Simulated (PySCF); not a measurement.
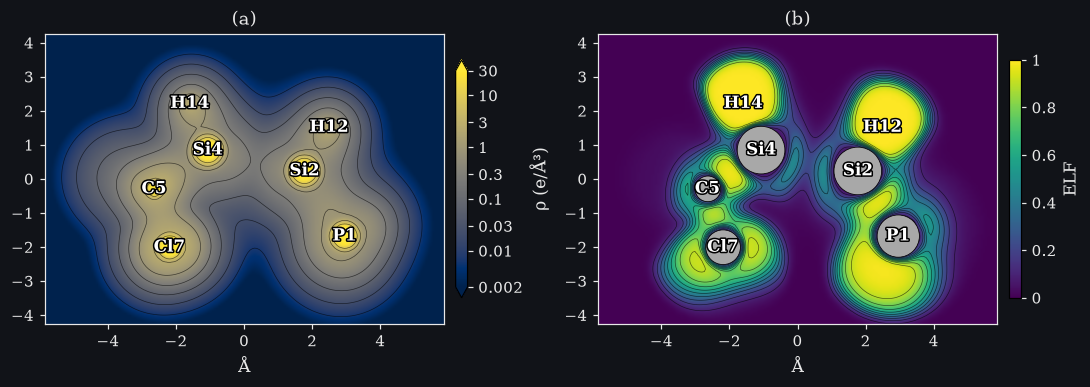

*CH6Cl3P3Si2. (a) total electron density; (b) ELF on the plane of atoms P1, Si2 and H12. Grey discs cover the atomic cores in the ELF map.*

Geometry: GFN2-xTB.

The calculation used PBE0/pcSseg-1, SCF density, gas phase, non-relativistic in PySCF 2.14.0.

| atom | x (Å) | y (Å) | z (Å) |
| --- | --- | --- | --- |
| P | -2.8817 | -1.2314 | 1.0247 |
| Si | -1.6805 | -0.0317 | -0.4543 |
| P | 0.0885 | -1.1529 | -1.3662 |
| Si | 1.1225 | 0.7113 | -0.6488 |
| C | 2.6390 | 0.3251 | 0.4853 |
| Cl | 3.3248 | 1.8468 | 1.0647 |
| Cl | 2.1705 | -0.6637 | 1.8785 |
| Cl | 3.8529 | -0.5466 | -0.4567 |
| P | -0.5479 | 1.7256 | 0.4642 |
| H | -3.8925 | -0.2882 | 1.0917 |
| H | -3.5279 | -1.9570 | 0.0389 |
| H | -2.3811 | 0.5505 | -1.6126 |
| H | 0.3594 | -1.8971 | -0.2298 |
| H | 1.6513 | 1.5239 | -1.7433 |
| H | -0.3017 | 1.0934 | 1.6718 |

Read the bonding off the picture.

The section cuts through P, Si, C, Cl and H sites.
C–Cl (1.77 Å): ρ at the midpoint is about 1.4 e/Å³; the ELF peaks at about 0.90 between the atoms: a covalent bond.
C–Si (1.93 Å): the density is about 0.89 e/Å³ at the midpoint; the ELF peaks at about 1 between the atoms, as expected for a shared electron pair.
Si–P (2.25 Å): ρ is about 0.73 e/Å³ halfway, with its minimum of 0.65 e/Å³ about 0.8 Å from Si; the ELF peaks at about 0.95 between the atoms: a shared electron pair.
Si–H (1.46 Å): ρ is about 0.82 e/Å³ halfway; the ELF climbs to about 1 towards the hydrogen, as it does in any bond to H.
The ELF also peaks beside P1 and Cl7, away from the bonds: lone-pair regions.

Run time: the PBE0/pcSseg-1 NMR shielding run behind this (15 atoms in its input) took 2.2 min on one thread of Arm Neoverse N1, with a peak memory of 1.1 GiB. The host was shared with other jobs, which can slow a run.
